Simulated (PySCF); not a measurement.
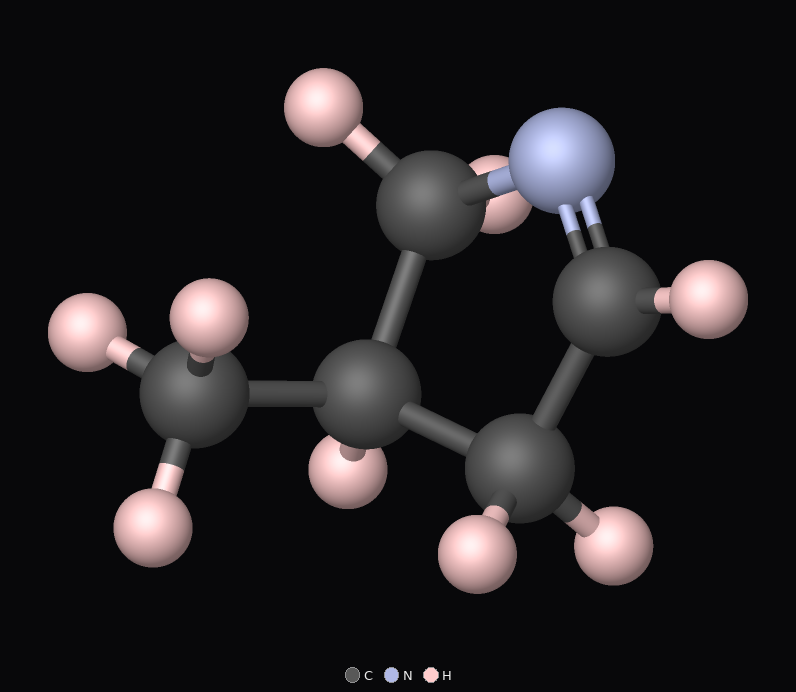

Simulated data, not a measurement (program: PySCF).

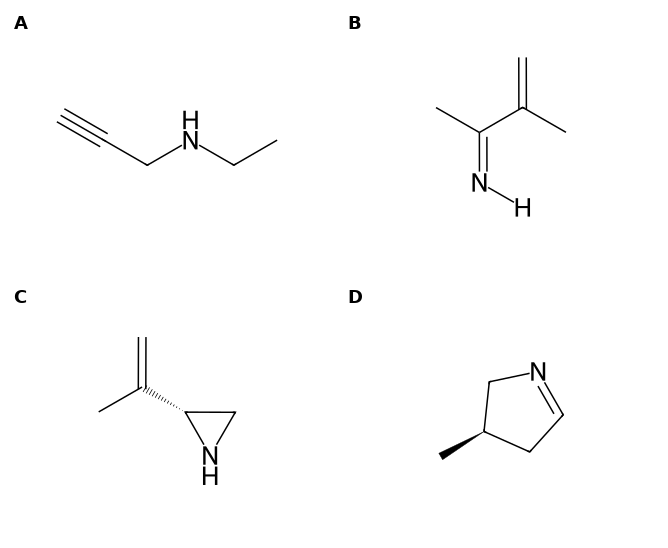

**Which structural formula matches the 3D model?**

D, `C[C@@H]1CC=NC1`.

Time and hardware: 4 timed runs behind this (inputs of 15 atoms) took 23 to 98 s of wall time each, on one thread (processor not recorded).
